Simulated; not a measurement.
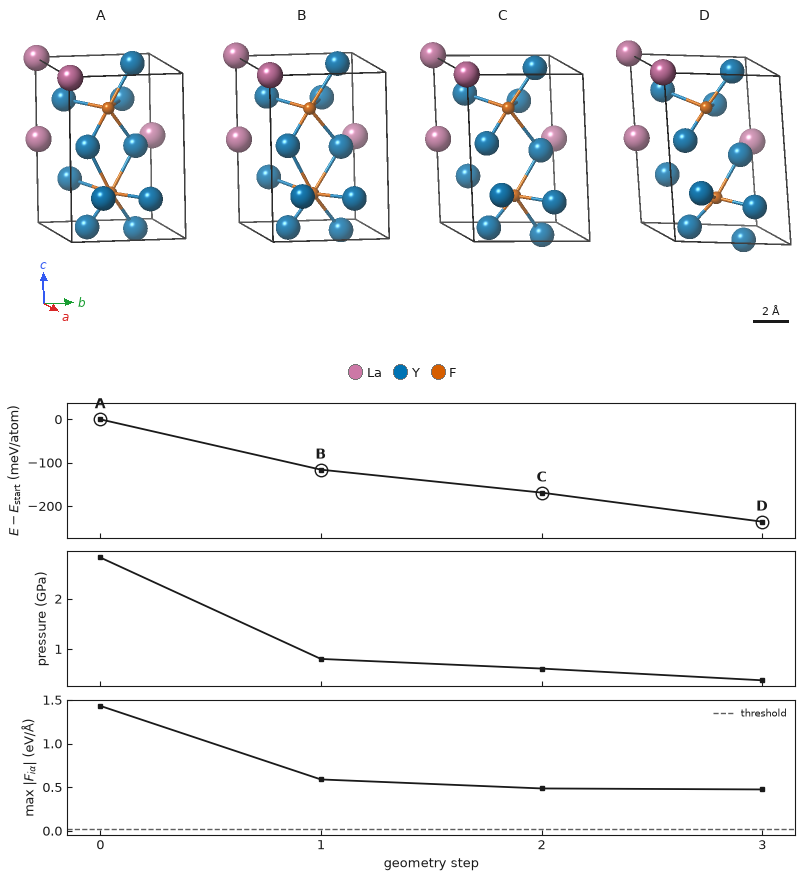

Frames of a relaxation of solid LaY$_{4}$F (a generated structure, set up in P1) (coarse preliminary run), marked on the history of the run. The picture is a ball-and-stick view of the cell of the calculation, seen slightly off an axis.

Computed with DFT PBE, scalar-relativistic, plane waves, PAW.

Input file:
```yaml
crystal:
  lattice:
    - [-0.1135256685, 5.0052736808, 0.0273971138]
    - [-0.238169995, 0.0401153154, 7.1379344652]
    - [9.7847635508, -0.227051337, -0.3253206607]
  atoms:
    - { symbol: La, position: [0.0413108463, 1.0040336726, 0.5097966017] }
    - { symbol: La, position: [-0.0051242592, 1.0133576623, -0.0052529743] }
    - { symbol: "Y", position: [-0.0100831528, 0.7008746513, 0.2451640334] }
    - { symbol: "Y", position: [0.0152073844, 0.752668862, 0.733678651] }
    - { symbol: "Y", position: [0.460060199, 0.2932844675, 0.021194362] }
    - { symbol: "Y", position: [0.4934501241, 0.3015248314, 0.5097228073] }
    - { symbol: "Y", position: [-0.0009277513, 0.28313831, 0.2591569433] }
    - { symbol: "Y", position: [0.0228521073, 0.237747246, 0.7431748805] }
    - { symbol: "Y", position: [0.4602536746, 0.7178801175, 0.002767064] }
    - { symbol: "Y", position: [0.4773222322, 0.7269231197, 0.5059056549] }
    - { symbol: F, position: [0.5330504405, 0.4859816734, 0.2323968666] }
    - { symbol: F, position: [0.5126281549, 0.4825853863, 0.7422951096] }
basis:
  ecutwfc: 420
kpoints:
  mp_grid: { grid: [4, 4, 2] }
hamiltonian:
  xc: pbe
scf:
  occupations: { method: gaussian, width: 0.2 }
  lower_state_search: "off"
output:
  forces: true
  stress: true
  eigenvalues: true
relax:
  adjacent_minimum: "off"
  f_tol: 0.025
  max_steps: 60
  cell: { stress_tol: 0.25 }
```

Command:
```bash
dft run input.yaml --threads 1 --pin off --max-ram 2560MiB --backend cpu --events-out ev --progress --plain --runs-dir out
```

**Describe the path.**

The run was cut off at its time limit before the relaxation converged, so the last structure is only a point on the way. After 3 geometry steps the energy has fallen by 236 meV per atom. The largest force component goes from 1.4 to 0.47 eV/Å. The pressure goes from 2.82 to 0.38 GPa. Y8 moves most relative to the cell: 0.53 Å along [−3 2 3]. By element the largest moves are Y 0.53 Å, F 0.38 Å, La 0.18 Å. The volume changes by +5.7 %, with a 5.007 → 5.083 Å (+1.5 %), b 7.142 → 7.304 Å (+2.3 %), c 9.793 → 10.107 Å (+3.2 %), α 93.8° → 100.7°, β 92.6° → 90.7°, γ 89.3° → 89.7°. Some distances before and after: Y6–F11 3.112 → 3.870 Å, Y10–F12 2.988 → 3.687 Å, Y7–F11 3.086 → 3.739 Å, Y6–Y10 3.041 → 3.619 Å. Among the angles between lasting bonds that change: Y3–F11–Y7 65.9° → 84.9°, Y8–F12–Y9 112.7° → 101.7°, Y6–F12–Y8 75.5° → 82.6°. The space group stays P1 (No. 1). From step 0 to 1: Y atoms move most (0.19 Å), volume +3.4 %, energy −116 meV per atom. From step 1 to 2: Y8 moves most (0.20 Å), volume +0.6 %, energy −52.9 meV per atom. From step 2 to 3: Y8 moves most (0.19 Å), volume +1.5 %, energy −67.0 meV per atom.

```
step  E − E(0), meV/atom  largest force component, eV/Å  pressure, GPa  volume, Å³/atom
   0                0.00                         1.4319           2.82           29.084
   1             -115.99                         0.5892           0.80           30.084
   2             -168.86                         0.4860           0.61           30.277
   3             -235.86                         0.4746           0.38           30.730
```

Limits of the set-up: without a dispersion correction the spacing of layers or molecules that only dispersion holds together is unreliable.

Timing: the PBE cell relaxation behind this (12 atoms in its input) was stopped at its time limit after 5 min of wall time on one thread of Arm Neoverse V2, with a peak memory of 0.73 GiB. The host was shared, and the program was a development build.
